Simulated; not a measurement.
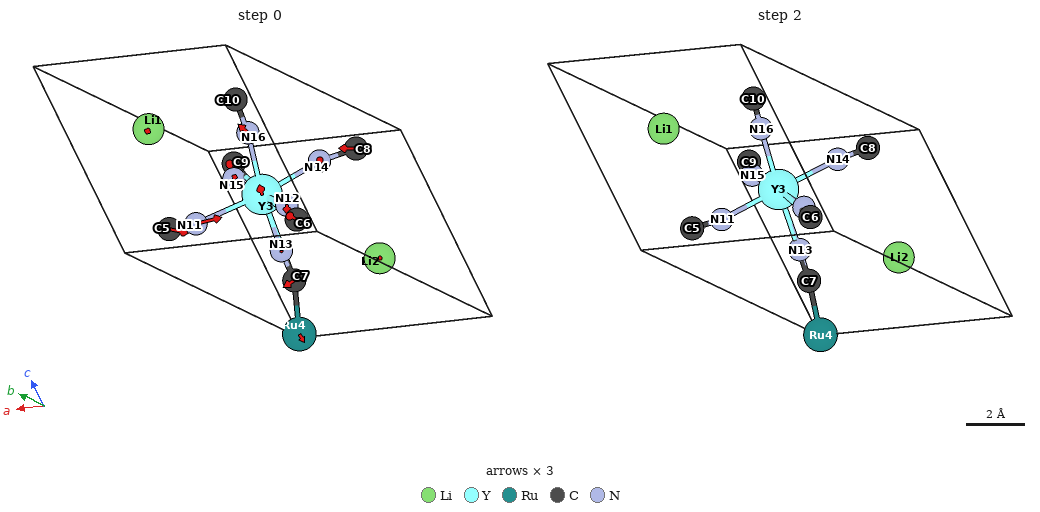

The structure of crystalline Li2YRuC6N6 (a generated structure, set up in P1) (coarse preliminary run) before (left) and after (right) a relaxation, at one scale. The red arrows give the displacements (the part carried along by the change of the cell is left out), magnified 3 times.

Style: ball-and-stick. Shown: the cell of the calculation, reduced to other axes, from a free direction. Lengths and directions refer to the drawn axes.

Level of theory: DFT PBE, scalar-relativistic, plane waves, PAW.

Input file:
```yaml
crystal:
  lattice:
    - [0.3050398795, 5.5015566565, 5.5465621799]
    - [5.5904496275, 0.1500530519, 5.7015490075]
    - [5.5715205907, 5.6376144473, 0.1689820886]
  atoms:
    - { symbol: Li, position: [0.2481660242, 0.2460420377, 0.2598134667] }
    - { symbol: Li, position: [0.7245371949, 0.7567037005, 0.7393644958] }
    - { symbol: "Y", position: [0.5008682059, 0.4699254641, 0.530371603] }
    - { symbol: Ru, position: [0.0105553274, 0.016551569, 0.9833766919] }
    - { symbol: C, position: [0.8429644328, 0.1934768479, 0.1267975142] }
    - { symbol: C, position: [0.1848202975, 0.784267262, 0.2192950507] }
    - { symbol: C, position: [0.1559485373, 0.2096923191, 0.8498905132] }
    - { symbol: C, position: [0.1566933896, 0.8697191183, 0.7950968762] }
    - { symbol: C, position: [0.8017408088, 0.1885521573, 0.8585222161] }
    - { symbol: C, position: [0.8286815206, 0.8140571307, 0.1578255427] }
    - { symbol: "N", position: [0.7377597093, 0.2414865927, 0.2740672787] }
    - { symbol: "N", position: [0.2912569912, 0.7237488287, 0.2905956872] }
    - { symbol: "N", position: [0.2829250488, 0.2976275502, 0.7292713303] }
    - { symbol: "N", position: [0.3025173034, 0.7351683013, 0.6792269315] }
    - { symbol: "N", position: [0.7317722989, 0.2499059389, 0.7099993409] }
    - { symbol: "N", position: [0.6987929095, 0.7030751815, 0.2964854608] }
basis:
  ecutwfc: 420
kpoints:
  mp_grid: { grid: [4, 4, 4] }
hamiltonian:
  xc: pbe
scf:
  occupations: { method: gaussian, width: 0.2 }
  lower_state_search: "off"
output:
  forces: true
  stress: true
  eigenvalues: true
relax:
  adjacent_minimum: "off"
  f_tol: 0.025
  max_steps: 60
  cell: { stress_tol: 0.25 }
```

Launched with:
```bash
dft run input.yaml --threads 1 --pin off --max-ram 2560MiB --backend cpu --events-out ev --progress --plain --runs-dir out
```

> What changed between the two?

The run was cut off at its time limit before the relaxation converged, so the last structure is only a point on the way. After 2 geometry steps the energy has fallen by 487 meV per atom. Largest force component: 28 eV/Å at the start, 5.6 eV/Å at the end. Pressure: 4.83 GPa at the start and −0.49 GPa at the end. The atom that moves furthest relative to the cell is N11 (0.35 Å along [−2 −3 2]). By element the largest moves are N 0.35 Å, C 0.32 Å, Y 0.17 Å, Ru 0.13 Å, Li 0.10 Å. Cell: a 7.523 → 7.527 Å (+0.1 %), b 7.528 → 7.663 Å (+1.8 %), c 7.818 → 7.871 Å (+0.7 %), α 62.2° → 62.6°, β 62.7° → 61.7°, γ 62.4° → 61.9°. Volume +1.8 %. Some distances before and after: Ru4–N11 2.805 → 3.156 Å, Y3–N11 2.639 → 2.307 Å, C6–N12 1.016 → 1.251 Å, Ru4–C5 1.742 → 1.973 Å. Among the angles between lasting bonds that change: C6–Ru4–C9 163.7° → 178.5°, Ru4–C7–N13 161.8° → 175.0°, Ru4–C5–N11 155.5° → 168.5°. The space group stays P1 (No. 1).

The PBE cell relaxation behind this (16 atoms in its input) was stopped at its time limit after 9.5 min of wall time on one thread of Intel Xeon at 2.5 GHz (Skylake/Cascade Lake), with a peak memory of 0.9 GiB. The host was shared with other jobs. The program was a development build.
